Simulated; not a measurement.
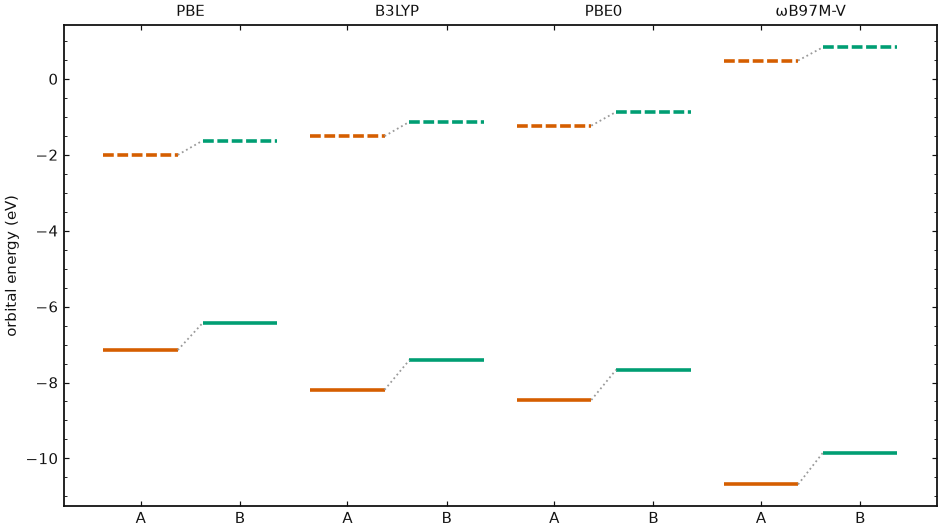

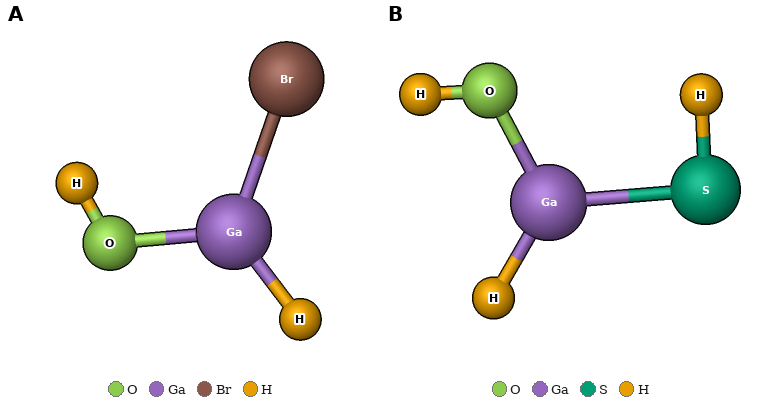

One change: A, GaH₂OBr (SMILES [OH][GaH][Br]), becomes B, GaH₃SO (SMILES [OH][GaH][SH]). Br on Ga is replaced by SH. HOMO (solid) and LUMO (dashed) computed in def2-TZVPP at PBE0-D4/def2-TZVP geometries, both minima by their frequencies, gas phase. Empty levels above zero depend strongly on the basis.

### What does the change do to HOMO and LUMO?

PBE: the HOMO rises by 0.71 eV, the LUMO rises by 0.38 eV, and the separation goes from 5.14 to 4.81 eV. B3LYP: the HOMO rises by 0.79 eV, the LUMO rises by 0.38 eV, and the separation goes from 6.69 to 6.28 eV. PBE0: the HOMO rises by 0.80 eV, the LUMO rises by 0.36 eV, and the separation goes from 7.23 to 6.80 eV. ωB97M-V: the HOMO rises by 0.84 eV, the LUMO rises by 0.35 eV, and the separation goes from 11.17 to 10.69 eV.

### Do the functionals agree on the effect?

They agree on the direction for both levels; the HOMO shift lies between 0.71 and 0.84 eV and the LUMO shift between 0.35 and 0.38 eV, while the separations themselves differ by up to 6.0 eV between functionals.
